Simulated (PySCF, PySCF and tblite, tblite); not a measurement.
# C₅H₄F₂OSe: telling isomers apart by computed NMR, part 2 of 4

PySCF and tblite. Atoms count from 0.

### 6 GFN2-xTB relaxation, isomer B, conformer 1

What the job is given:

```
{"job": {"xc": "GFN2-xTB", "basis": "xTB", "kind": "relax"}, "charge": 0, "multiplicity": 1}
C     -2.159500     0.057900     0.014100
C     -1.065300    -0.903100    -0.259400
O     -1.320000    -2.094200    -0.584400
C      0.339600    -0.488500    -0.128700
C      0.933100     0.707000     0.232700
F      0.422700     1.919000     0.559000
C      2.331900     0.217500     0.099800
F      3.009500     0.894600    -0.893800
Se     1.991500    -1.498400    -0.390100
H     -2.106000     0.427100     1.064800
H     -2.090300     0.919100    -0.683800
H     -3.159400    -0.429700    -0.129200
H      2.867800     0.272100     1.081300
```

Standard output:

```text
step      E/eV     max force
  0    -798.82608    4.375
  1    -799.24707    3.877
  2    -799.43182    1.108
  3    -799.50130    0.887
  4    -799.55943    0.777
  5    -799.58108    0.545
  6    -799.59729    0.188
  7    -799.60087    0.168
  8    -799.60267    0.096
  9    -799.60346    0.079
 10    -799.60406    0.065
 11    -799.60452    0.080
 12    -799.60495    0.063
 13    -799.60528    0.053
 14    -799.60550    0.037
 15    -799.60550    0.037
 16    -799.60559    0.028
 17    -799.60571    0.032
 18    -799.60576    0.037
 19    -799.60586    0.044
 20    -799.60609    0.035
 21    -799.60620    0.030
 22    -799.60636    0.030
 23    -799.60648    0.035
 24    -799.60660    0.035
 25    -799.60672    0.035
 26    -799.60685    0.027
 27    -799.60698    0.030
 28    -799.60708    0.034
 29    -799.60717    0.034
 30    -799.60725    0.030
 31    -799.60730    0.026
 32    -799.60733    0.020
 33    -799.60736    0.025
 34    -799.60740    0.021
 35    -799.60744    0.019
 36    -799.60746    0.012
 37    -799.60747    0.014
 38    -799.60748    0.012
 39    -799.60749    0.007
 40    -799.60750    0.005
 41    -799.60750    0.004
 42    -799.60750    0.004
```

The energy fell by 0.781 eV, and the atoms moved 0.09 Å (root mean square).

GFN2-xTB relaxation, isomer B, conformer 2:

What the job is given:

```
{"job": {"xc": "GFN2-xTB", "basis": "xTB", "kind": "relax"}, "charge": 0, "multiplicity": 1}
C     -2.311700     0.020600     0.152500
C     -1.063600     0.733300    -0.233500
O     -1.099300     1.885700    -0.708100
C      0.238100     0.083500    -0.037400
C      1.534100     0.490800    -0.280600
F      2.040000     1.635300    -0.809000
C      2.183000    -0.749400     0.200500
F      2.858100    -1.389200    -0.817000
Se     0.702200    -1.679800     0.682300
H     -3.207700     0.661200    -0.056100
H     -2.413200    -0.919800    -0.429600
H     -2.309000    -0.218500     1.239100
H      2.844700    -0.553200     1.079300
```

Standard output:

```text
step      E/eV     max force
  0    -798.86496    4.294
  1    -799.24331    3.146
  2    -799.39437    1.173
  3    -799.45984    0.797
  4    -799.50914    0.806
  5    -799.53121    0.592
  6    -799.55106    0.330
  7    -799.55787    0.271
  8    -799.56119    0.141
  9    -799.56303    0.099
 10    -799.56461    0.112
 11    -799.56592    0.123
 12    -799.56687    0.104
 13    -799.56747    0.066
 14    -799.56792    0.060
 15    -799.56832    0.074
 16    -799.56872    0.087
 17    -799.56915    0.070
 18    -799.56961    0.055
 19    -799.57000    0.064
 20    -799.57028    0.057
 21    -799.57051    0.048
 22    -799.57079    0.066
 23    -799.57115    0.076
 24    -799.57152    0.055
 25    -799.57180    0.036
 26    -799.57180    0.036
 27    -799.57192    0.033
 28    -799.57218    0.062
 29    -799.57226    0.040
 30    -799.57232    0.037
 31    -799.57246    0.025
 32    -799.57250    0.018
 33    -799.57258    0.030
 34    -799.57262    0.026
 35    -799.57265    0.017
 36    -799.57267    0.016
 37    -799.57270    0.020
 38    -799.57272    0.019
 39    -799.57275    0.013
 40    -799.57277    0.014
 41    -799.57280    0.014
 42    -799.57283    0.021
 43    -799.57286    0.018
 44    -799.57289    0.012
 45    -799.57290    0.014
 46    -799.57292    0.013
 47    -799.57295    0.014
 48    -799.57297    0.012
 49    -799.57298    0.007
 50    -799.57299    0.004
 51    -799.57299    0.005
 52    -799.57299    0.005
 53    -799.57300    0.003
```

Gain 0.708 eV; displacement 0.10 Å root mean square.

### 7 Shieldings, isomer B, conformer 1: B3LYP/pcSseg-1 in acetonitrile

What the job is given:

```
{"job": {"xc": "B3LYP", "basis": "pcSseg-1", "solvent": "acetonitrile", "kind": "nmr", "pop": false}, "charge": 0, "multiplicity": 1}
C     -2.171242     0.055406     0.020285
C     -1.102453    -0.962103    -0.250714
O     -1.296501    -2.113362    -0.552676
C      0.278925    -0.475572    -0.133605
C      0.916972     0.662596     0.166931
F      0.433142     1.853601     0.514357
C      2.371443     0.307531     0.114155
F      3.114183     0.981902    -0.787208
Se     1.833232    -1.568678    -0.452933
H     -2.071329     0.429746     1.037593
H     -2.054538     0.900305    -0.655863
H     -3.152071    -0.392454    -0.112991
H      2.895849     0.321569     1.074940
```

Standard output:

```text
coarse grid: 58904 points
cycle   1  E = -2868.8892676802  dE =  5.533e-01  |g| = 1.227e+00  |ddm| = 3.774e+00
cycle   2  E = -2868.1982667274  dE =  6.910e-01  |g| = 2.142e+00  |ddm| = 3.293e+00
cycle   3  E = -2869.0595606123  dE = -8.613e-01  |g| = 4.200e-01  |ddm| = 2.849e+00
cycle   4  E = -2869.0884129892  dE = -2.885e-02  |g| = 1.453e-01  |ddm| = 4.358e-01
cycle   5  E = -2869.0913932994  dE = -2.980e-03  |g| = 5.188e-02  |ddm| = 1.437e-01
cycle   6  E = -2869.0918063346  dE = -4.130e-04  |g| = 1.463e-02  |ddm| = 4.184e-02
cycle   7  E = -2869.0918449098  dE = -3.858e-05  |g| = 4.886e-03  |ddm| = 1.517e-02
cycle   8  E = -2869.0918504117  dE = -5.502e-06  |g| = 1.801e-03  |ddm| = 5.930e-03
final grid: 125024 points
cycle   9  E = -2869.0918524388  dE =  1.775e-06  |g| = 3.484e-03  |ddm| = 5.040e-03
cycle  10  E = -2869.0918444228  dE =  8.016e-06  |g| = 7.160e-03  |ddm| = 8.600e-03
cycle  11  E = -2869.0918549453  dE = -1.052e-05  |g| = 4.319e-04  |ddm| = 5.888e-03
cycle  12  E = -2869.0918549824  dE = -3.708e-08  |g| = 6.088e-05  |ddm| = 3.091e-04
cycle  13  E = -2869.0918549832  dE = -7.649e-10  |g| = 6.655e-06  |ddm| = 5.943e-05
converged SCF energy = -2869.0918549832

GIAO shielding tensors (ppm)
atom      isotropic    diamagn.    paramagn.     s11        s22        s33       span
  0 C      149.331     252.452    -103.121    125.667    134.973    187.353     61.686
  1 C      -16.143     244.421    -260.564   -106.589    -42.258    100.417    207.006
  2 O     -288.389     400.230    -688.619   -825.287   -361.873    321.994   1147.281
  3 C       42.813     263.502    -220.688    -27.420     71.377     84.483    111.903
  4 C       33.268     244.201    -210.933    -38.669     54.389     84.083    122.753
  5 F      225.664     475.698    -250.034     89.969    283.535    303.489    213.520
  6 C       81.159     250.324    -169.164     37.124     79.813    126.542     89.417
  7 F      373.988     467.692     -93.705    322.640    384.547    414.775     92.135
  8 Se    1230.329    2997.276   -1766.947    162.457   1698.404   1830.126   1667.669
  9 H       28.853      30.184      -1.331     25.384     29.199     31.975      6.591
 10 H       28.813      30.239      -1.426     25.396     29.302     31.741      6.345
 11 H       29.400      27.256       2.144     25.775     27.407     35.017      9.243
 12 H       24.722      28.218      -3.497     20.489     25.172     28.504      8.015
```

Run time: 26 s. Hardware: 1 thread of Arm Neoverse V2, shared host; peak memory 1.2 GiB.

This run: HOMO -6.29 eV, LUMO -2.31 eV; dipole 3.64 D.

### 8 Shieldings, isomer B, conformer 2: B3LYP/pcSseg-1 in acetonitrile

What the job is given:

```
{"job": {"xc": "B3LYP", "basis": "pcSseg-1", "solvent": "acetonitrile", "kind": "nmr", "pop": false}, "charge": 0, "multiplicity": 1}
C     -2.300641     0.026685     0.153849
C     -1.100896     0.832846    -0.244821
O     -1.126879     1.955530    -0.679488
C      0.177582     0.116628    -0.056860
C      1.457881     0.431655    -0.307173
F      1.997598     1.528158    -0.809564
C      2.252089    -0.742625     0.181560
F      2.990552    -1.389880    -0.740304
Se     0.522284    -1.655102     0.653923
H     -3.212730     0.589529    -0.021406
H     -2.318471    -0.902105    -0.416532
H     -2.220753    -0.235611     1.208976
H      2.877994    -0.555221     1.060112
```

Standard output:

```text
coarse grid: 58904 points
cycle   1  E = -2868.8861176831  dE =  5.679e-01  |g| = 1.230e+00  |ddm| = 3.736e+00
cycle   2  E = -2868.2599817081  dE =  6.261e-01  |g| = 2.085e+00  |ddm| = 3.411e+00
cycle   3  E = -2869.0586442298  dE = -7.987e-01  |g| = 4.053e-01  |ddm| = 2.916e+00
cycle   4  E = -2869.0848559506  dE = -2.621e-02  |g| = 1.445e-01  |ddm| = 4.166e-01
cycle   5  E = -2869.0878493016  dE = -2.993e-03  |g| = 5.811e-02  |ddm| = 1.329e-01
cycle   6  E = -2869.0884557306  dE = -6.064e-04  |g| = 1.574e-02  |ddm| = 4.813e-02
cycle   7  E = -2869.0885073443  dE = -5.161e-05  |g| = 5.764e-03  |ddm| = 1.943e-02
cycle   8  E = -2869.0885140654  dE = -6.721e-06  |g| = 1.567e-03  |ddm| = 5.901e-03
final grid: 125024 points
cycle   9  E = -2869.0885254692  dE =  9.490e-07  |g| = 2.764e-03  |ddm| = 4.531e-03
cycle  10  E = -2869.0885212824  dE =  4.187e-06  |g| = 5.428e-03  |ddm| = 6.994e-03
cycle  11  E = -2869.0885269784  dE = -5.696e-06  |g| = 5.325e-04  |ddm| = 4.819e-03
cycle  12  E = -2869.0885270337  dE = -5.530e-08  |g| = 6.514e-05  |ddm| = 4.291e-04
cycle  13  E = -2869.0885270345  dE = -8.145e-10  |g| = 1.595e-05  |ddm| = 6.048e-05
converged SCF energy = -2869.0885270345

GIAO shielding tensors (ppm)
atom      isotropic    diamagn.    paramagn.     s11        s22        s33       span
  0 C      148.823     252.999    -104.176    124.927    134.730    186.812     61.884
  1 C      -18.757     242.500    -261.257   -110.437    -37.769     91.936    202.373
  2 O     -284.458     401.094    -685.552   -835.159   -371.188    352.972   1188.131
  3 C       46.521     265.034    -218.513    -35.594     79.107     96.050    131.644
  4 C       32.978     248.005    -215.027    -27.653     47.884     78.703    106.356
  5 F      226.238     473.275    -247.038     74.151    292.677    311.884    237.733
  6 C       80.221     251.300    -171.079     38.390     80.947    121.326     82.936
  7 F      373.761     467.731     -93.970    324.300    383.802    413.181     88.881
  8 Se    1217.380    2997.469   -1780.089    185.229   1662.079   1804.831   1619.602
  9 H       29.695      27.415       2.280     26.197     27.504     35.384      9.187
 10 H       29.090      29.658      -0.568     24.991     30.227     32.053      7.062
 11 H       29.270      29.602      -0.333     25.249     30.223     32.337      7.088
 12 H       24.763      28.559      -3.796     20.152     25.445     28.691      8.539
```

Run time: 26 s. Hardware: 1 thread of Arm Neoverse V2, shared host.

Key values: HOMO -6.30 eV, LUMO -2.29 eV; dipole 3.85 D.

### 9 The ensemble, isomer B: properties at B3LYP/pcSseg-1 in acetonitrile

What the job is given:

```
{"job": {"study": "conf", "smiles": "CC(=O)C1=C(F)[C@H](F)[Se]1", "search": {"seed": 2079, "n_embed": 150, "ff_keep": 22, "window": 2.5, "nmax": 4, "temps": [250, 298.15, 350], "t_ref": 298.15, "order": 0.0005}, "level": {"nmr": {"xc": "B3LYP", "basis": "pcSseg-1", "solvent": "acetonitrile"}}, "kind": "conf"}, "charge": 0, "multiplicity": 1}
C     -2.171242     0.055406     0.020285
C     -1.102453    -0.962103    -0.250714
O     -1.296501    -2.113362    -0.552676
C      0.278925    -0.475572    -0.133605
C      0.916972     0.662596     0.166931
F      0.433142     1.853601     0.514357
C      2.371443     0.307531     0.114155
F      3.114183     0.981902    -0.787208
Se     1.833232    -1.568678    -0.452933
H     -2.071329     0.429746     1.037593
H     -2.054538     0.900305    -0.655863
H     -3.152071    -0.392454    -0.112991
H      2.895849     0.321569     1.074940
```

Standard output:

```text
conformer  sym    E(xTB)   E(DFT)   G(298.15 K)  weight  dipole/D
    1     C1      0.000    0.000    0.000   0.9623    3.643
    2     C1      0.796    1.851    1.920   0.0377    3.853

mean shielding (ppm) by class
class atoms           250 K   298.15 K      350 K
  0 C  0             149.32    149.312    149.301
  1 C  1            -16.197    -16.242    -16.299
  2 O  2           -288.308   -288.241   -288.154
  3 C  3             42.889     42.953     43.034
  4 C  4             33.262     33.257      33.25
  5 F  5            225.676    225.686    225.699
  6 C  6              81.14     81.124     81.103
  7 F  7            373.983    373.979    373.974
  8 Se 8           1230.063   1229.841   1229.556
  9 H  9,10,11       29.029     29.034     29.041
 10 H  12            24.723     24.723     24.724
```

The search (ETKDG and KDG, UFF, GFN2-xTB) embedded 150 structures, kept 2 distinct ones after the force field and 2 after xTB; 2 were carried on (window 2.5 kcal/mol at the search's own energies). Energies: B3LYP/pcSseg-1 in acetonitrile with D3(BJ).

The conformers at 298 K:

| no. | group | mirror pair | ΔE xTB | ΔE DFT | ΔG | weight (%) | μ (D) | O2–C1–C3–Se8 (°) | A, B, C (GHz) |
| --- | --- | --- | --- | --- | --- | --- | --- | --- | --- |
| 1 | C1 | no | 0.00 | 0.00 | 0.00 | 96.2 | 3.64 | 1 | 1.49, 1.03, 0.63 |
| 2 | C1 | no | 0.80 | 1.85 | 1.92 | 3.8 | 3.85 | 178 | 1.49, 1.02, 0.63 |

Energies in kcal/mol. ΔG holds xTB vibrations and rotation, symmetry numbers and mirror pairs.

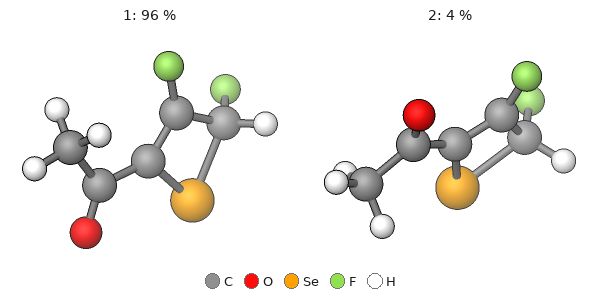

Conformers, most populated first.

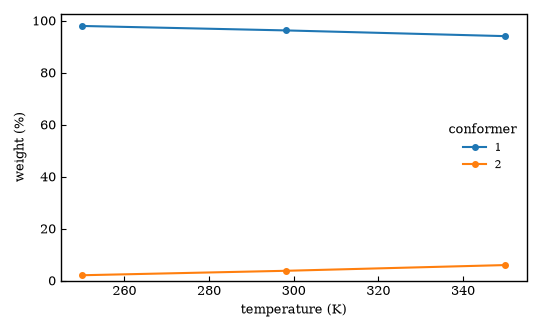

Weights against temperature.

How the weights hang on the way they are made:

| scheme | 1 | 2 | mean μ (D) |
| --- | --- | --- | --- |
| DFT free energy | 96 | 4 | 3.65 |
| DFT energy, symmetry counted | 96 | 4 | 3.65 |
| DFT energy alone | 96 | 4 | 3.65 |
| xTB energy, symmetry counted | 79 | 21 | 3.69 |
| xTB free energy | 81 | 19 | 3.68 |
| lowest conformer only | 100 | 0 | 3.64 |
| equal weights | 50 | 50 | 3.75 |

Shifts against references run at the same level ($^{1}$H TMS 31.81, $^{13}$C TMS 182.8 ppm of shielding), by class of atoms, at 298 K:

| atoms | environment | no. 1 | no. 2 | average |
| --- | --- | --- | --- | --- |
| C1 | ketone carbonyl carbon | 199.0 | 201.6 | 199.1 |
| C4 | β carbon of a C=C–C=O unit | 149.6 | 149.8 | 149.6 |
| C3 | α carbon of a C=C–C=O unit | 140.0 | 136.3 | 139.9 |
| C6 | allylic sp3 CH bonded to F and Se | 101.7 | 102.6 | 101.7 |
| C0 | methyl carbon α to a carbonyl | 33.5 | 34.0 | 33.5 |
| H12 | hydrogen on an allylic sp3 CH bonded to F and Se | 7.09 | 7.04 | 7.09 |
| H9, H10, H11 | hydrogen on a methyl carbon α to a carbonyl | 2.79 | 2.46 | 2.77 |
| O2 | ketone oxygen | -288.4 (σ) | -284.5 (σ) | -288.2 (σ) |
| F5 | vinylic fluorine | 225.7 (σ) | 226.2 (σ) | 225.7 (σ) |
| F7 | fluorine on an sp3 carbon | 374.0 (σ) | 373.8 (σ) | 374.0 (σ) |
| Se8 | selenium bonded to 2 C, in a 4-membered ring | 1230 (σ) | 1217 (σ) | 1230 (σ) |

### 10 GFN2-xTB relaxation, isomer C, conformer 1

What the job is given:

```
{"job": {"xc": "GFN2-xTB", "basis": "xTB", "kind": "relax"}, "charge": 0, "multiplicity": 1}
F     -2.499200    -0.788800     0.882900
C     -2.052000    -0.300600    -0.337800
C     -0.593100     0.069900    -0.202600
C     -0.249800     1.191000     0.447000
F     -1.183400     1.929400     1.105500
Se     1.537100     1.859900     0.365300
C      2.302500     0.108400     0.305700
C      1.691900    -0.883300    -0.320500
O      0.357900    -0.803500    -0.748500
H     -2.170700    -1.097000    -1.093700
H     -2.658600     0.570700    -0.636100
H      3.296800    -0.044500     0.701200
H      2.216200    -1.811100    -0.486000
```

Standard output:

```text
step      E/eV     max force
  0    -799.36934    1.621
  1    -799.44631    0.879
  2    -799.52119    0.926
  3    -799.58213    0.859
  4    -799.62541    0.560
  5    -799.64800    0.316
  6    -799.66309    0.300
  7    -799.67279    0.288
  8    -799.67832    0.213
  9    -799.68416    0.277
 10    -799.69153    0.279
 11    -799.69879    0.224
 12    -799.70366    0.171
 13    -799.70751    0.178
 14    -799.71131    0.190
 15    -799.71517    0.168
 16    -799.71823    0.147
 17    -799.72039    0.113
 18    -799.72222    0.127
 19    -799.72391    0.120
 20    -799.72529    0.123
 21    -799.72635    0.098
 22    -799.72724    0.088
 23    -799.72811    0.095
 24    -799.72908    0.095
 25    -799.73008    0.100
 26    -799.73098    0.083
 27    -799.73171    0.072
 28    -799.73226    0.056
 29    -799.73265    0.059
 30    -799.73299    0.068
 31    -799.73346    0.074
 32    -799.73404    0.073
 33    -799.73460    0.066
 34    -799.73500    0.050
 35    -799.73528    0.054
 36    -799.73560    0.057
 37    -799.73605    0.055
 38    -799.73650    0.067
 39    -799.73688    0.063
 40    -799.73724    0.069
 41    -799.73768    0.067
 42    -799.73815    0.054
 43    -799.73854    0.043
 44    -799.73877    0.036
 45    -799.73877    0.036
 46    -799.73886    0.032
 47    -799.73927    0.035
 48    -799.73933    0.035
 49    -799.73959    0.047
 50    -799.73989    0.050
 51    -799.74006    0.033
 52    -799.74018    0.034
 53    -799.74031    0.042
 54    -799.74046    0.038
 55    -799.74060    0.040
 56    -799.74069    0.025
 57    -799.74075    0.022
 58    -799.74081    0.022
 59    -799.74086    0.029
 60    -799.74093    0.032
 61    -799.74101    0.026
 62    -799.74109    0.030
 63    -799.74117    0.028
 64    -799.74123    0.021
 65    -799.74129    0.021
 66    -799.74135    0.025
 67    -799.74142    0.021
 68    -799.74149    0.020
 69    -799.74156    0.025
 70    -799.74163    0.028
 71    -799.74170    0.026
 72    -799.74175    0.020
 73    -799.74180    0.023
 74    -799.74184    0.026
 75    -799.74191    0.030
 76    -799.74198    0.024
 77    -799.74204    0.022
 78    -799.74211    0.021
 79    -799.74216    0.027
 80    -799.74221    0.022
 81    -799.74224    0.015
 82    -799.74227    0.013
 83    -799.74231    0.018
 84    -799.74234    0.020
 85    -799.74238    0.013
 86    -799.74241    0.014
 87    -799.74244    0.015
 88    -799.74246    0.014
 89    -799.74249    0.012
 90    -799.74251    0.014
 91    -799.74253    0.012
 92    -799.74255    0.012
 93    -799.74256    0.009
 94    -799.74257    0.007
 95    -799.74257    0.006
 96    -799.74257    0.005
 97    -799.74258    0.005
 98    -799.74258    0.003
```

Relaxing gained 0.373 eV and moved the atoms by 0.23 Å on average (rms).

### 11 Shieldings, isomer C, conformer 1: B3LYP/pcSseg-1 in acetonitrile

What the job is given:

```
{"job": {"xc": "B3LYP", "basis": "pcSseg-1", "solvent": "acetonitrile", "kind": "nmr", "pop": false}, "charge": 0, "multiplicity": 1}
F     -2.511828    -1.002726     0.755233
C     -2.020404    -0.324615    -0.334655
C     -0.576935     0.047636    -0.116604
C     -0.210292     1.214526     0.408575
F     -1.138746     2.127666     0.730654
Se     1.564870     1.831129     0.780211
C      2.302989     0.135142     0.259889
C      1.606786    -0.872532    -0.240134
O      0.272396    -0.964511    -0.493544
H     -2.100876    -1.000647    -1.191242
H     -2.644052     0.563731    -0.465097
H      3.365890     0.048576     0.406076
H      2.085815    -1.802889    -0.517089
```

Standard output:

```text
coarse grid: 58904 points
cycle   1  E = -2868.9594310710  dE =  5.419e-01  |g| = 1.049e+00  |ddm| = 3.731e+00
cycle   2  E = -2868.8035233151  dE =  1.559e-01  |g| = 1.325e+00  |ddm| = 1.479e+00
cycle   3  E = -2869.0550932038  dE = -2.516e-01  |g| = 2.819e-01  |ddm| = 1.123e+00
cycle   4  E = -2869.0678069932  dE = -1.271e-02  |g| = 1.070e-01  |ddm| = 2.534e-01
cycle   5  E = -2869.0698619769  dE = -2.055e-03  |g| = 2.828e-02  |ddm| = 9.550e-02
cycle   6  E = -2869.0700123936  dE = -1.504e-04  |g| = 7.475e-03  |ddm| = 2.580e-02
cycle   7  E = -2869.0700220774  dE = -9.684e-06  |g| = 1.665e-03  |ddm| = 8.808e-03
final grid: 125024 points
cycle   8  E = -2869.0699977398  dE =  8.812e-07  |g| = 2.643e-03  |ddm| = 4.215e-03
cycle   9  E = -2869.0699950494  dE =  2.690e-06  |g| = 4.409e-03  |ddm| = 5.842e-03
cycle  10  E = -2869.0699993219  dE = -4.273e-06  |g| = 3.306e-04  |ddm| = 3.528e-03
cycle  11  E = -2869.0699993480  dE = -2.614e-08  |g| = 5.558e-05  |ddm| = 2.890e-04
cycle  12  E = -2869.0699993485  dE = -4.188e-10  |g| = 1.535e-05  |ddm| = 4.375e-05
converged SCF energy = -2869.0699993485

GIAO shielding tensors (ppm)
atom      isotropic    diamagn.    paramagn.     s11        s22        s33       span
  0 F      410.278     472.188     -61.910    356.280    409.096    465.460    109.180
  1 C       99.731     237.862    -138.131     68.966     80.032    150.194     81.228
  2 C       35.073     254.283    -219.210    -56.334     60.234    101.318    157.653
  3 C       22.578     250.254    -227.676    -40.534     52.375     55.893     96.427
  4 F      305.927     475.040    -169.114    240.788    321.610    355.382    114.594
  5 Se    1469.333    2995.579   -1526.246    736.385   1800.833   1870.781   1134.396
  6 C       81.685     256.401    -174.716     -0.342    109.351    136.047    136.389
  7 C       34.024     246.245    -212.220    -69.137     66.118    105.092    174.230
  8 O      188.453     399.084    -210.631     96.075    211.249    258.034    161.960
  9 H       26.808      27.098      -0.290     22.734     27.122     30.569      7.835
 10 H       26.001      27.207      -1.206     22.459     26.752     28.790      6.331
 11 H       26.946      29.025      -2.079     24.143     26.038     30.658      6.515
 12 H       25.402      28.146      -2.744     22.989     24.850     28.366      5.377
```

Run time: 25 s. Hardware: 1 thread of Arm Neoverse V2, shared host; peak memory 1.2 GiB.

This run: HOMO -5.50 eV, LUMO -0.94 eV; dipole 3.06 D.

(Part 2 of 4 ends here.)
